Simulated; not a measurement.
A series of calculations on SiH5OCl

### Relaxation

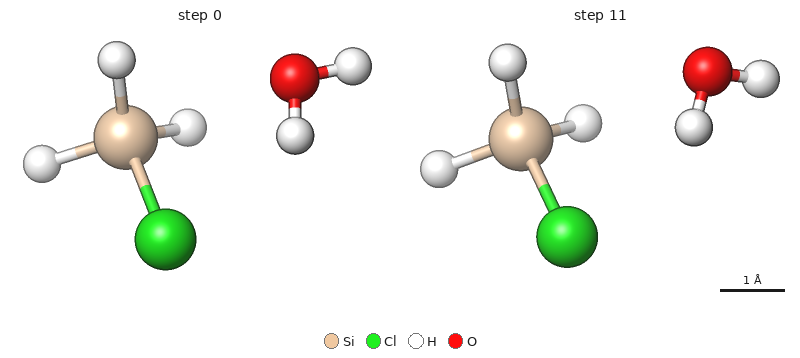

The structure of SiH5OCl before (left) and after (right) a relaxation, at one scale.

Style: ball-and-stick. Shown at a tilt.

The run was meant to prepare an end point of a later path (reaction) calculation, from a guessed geometry; whether the relaxed structure still is that end point isn't judged here.

These are results of RKS B3LYP/def2-TZVP, not measurements. (no spin polarisation; force threshold 0.03 eV/Å; at most 50 steps)

### What changed between the two?

The O atom moves most after the best rigid fit: 0.26 Å. By element the largest moves are O 0.26 Å, H 0.25 Å, Si 0.08 Å, Cl 0.08 Å. Among the contacts that change: Cl–Si 2.116 → 2.083 Å. The energy falls by 0.022 eV in 8 accepted moves (11 points after the start). Largest force component: 0.4 eV/Å at the start, 0.0033 eV/Å at the end. The line search rejected the trial steps at points 1, 5, 7 of the run, counted from 0. The forces were under the threshold at step 6 (counted from 0), but the run went on from there. Cost: 26 s on 4 threads of Arm Neoverse N1 (shared host), peak memory 0.24 GiB.

Limits of the set-up: the start holds two separate molecules, 2.6 Å apart at their closest, whose relative position is a soft coordinate and is computed without a dispersion correction.

### Relaxation

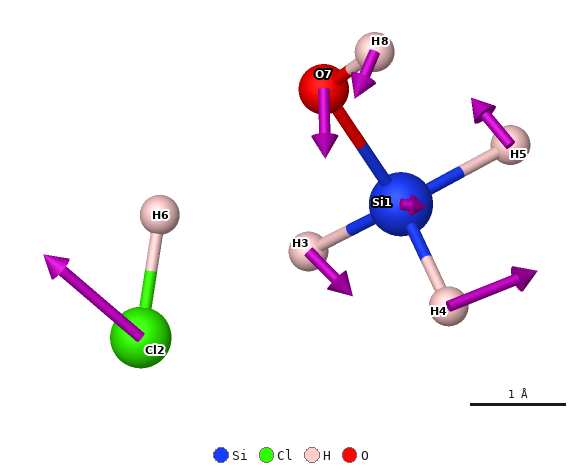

A relaxation of SiH$_{5}$OCl. The starting structure is drawn; purple arrows show the displacements, at their true length. The two geometries are superimposed by the best rigid fit.

Style: ball-and-stick. Shown at a tilt.

The run was meant to prepare an end point of a later path (reaction) calculation, from a guessed geometry; whether the relaxed structure still is that end point isn't judged here.

Theory: RKS B3LYP/def2-TZVP. Settings: no spin polarisation; force threshold 0.03 eV/Å; at most 50 steps.

> Describe the change and its energy.

Over 17 geometry steps the energy falls by 4.53 kcal/mol. The largest force component goes from 1.2 to 0.026 eV/Å. The forces were under the threshold at step 12 (counted from 0), but the run went on from there. The largest move after the best rigid fit is that of Cl2, 1.38 Å. By element the largest moves are Cl 1.38 Å, H 1.07 Å, O 0.75 Å, Si 0.28 Å. Near-neighbour distances that change, for instance: Si1–O7 1.725 → 1.667 Å, Cl2–H6 1.308 → 1.299 Å, Si1–H4 1.478 → 1.483 Å, Si1–H3 1.470 → 1.475 Å. Among the angles between lasting bonds that change: Si1–O7–H8 114.4° → 118.6°. The run took 38 s on 4 threads of Arm Neoverse N1 (shared host), peak memory 0.24 GiB.

Limits of the set-up: the start holds two separate molecules, 2.3 Å apart at their closest, whose relative position is a soft coordinate and is computed without a dispersion correction.

### Path

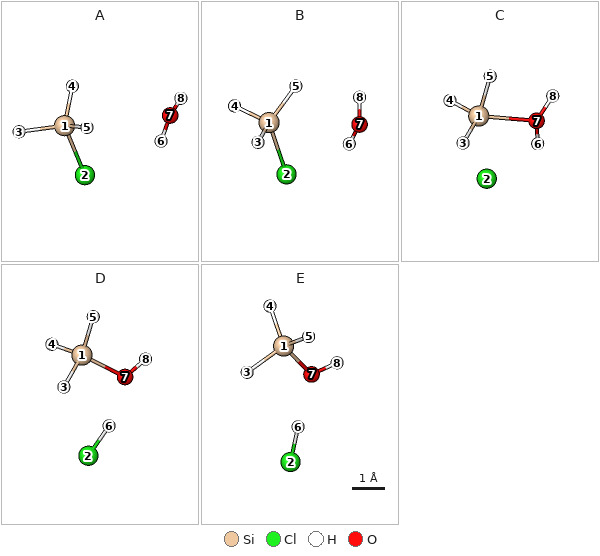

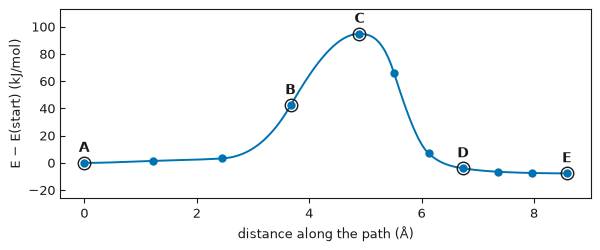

A search for the minimum-energy path of SiH₅OCl, made up at the start of SiH3Cl and H$_{2}$O by the nudged elastic band. Images are numbered from 0 (start) to 10 (end). Frames A to E are images 0, 3, 4, 7, 10. A ball-and-stick model, seen at a tilt.

All numbers below come from an electronic-structure code, RKS B3LYP/def2-TZVP. Run with 9 movable images; climbing image; force threshold 0.03 eV/Å; iteration limit 60; starting path through a guess of the saddle point.

### Describe the mechanism and the energy profile.

The highest point, image 4, lies 94.8 kJ/mol above the start and 102.4 kJ/mol above the end; the end is at −7.7 kJ/mol relative to the start. Breaking: H6–O7 (0.96 → 1.00 at the top → 1.92 Å), Si1–Cl2 (2.08 → 2.45 at the top → 4.48 Å). Forming: Cl2–H6 (2.68 → 2.00 at the top → 1.30 Å), Si1–O7 (3.42 → 1.89 at the top → 1.67 Å). The band is converged. At the top, the vibrational analysis gives one imaginary mode (144i cm⁻¹), as a transition state must have.

Limits of the set-up: the start holds two separate molecules, 2.7 Å apart at their closest, whose relative position is a soft coordinate and is computed without a dispersion correction.
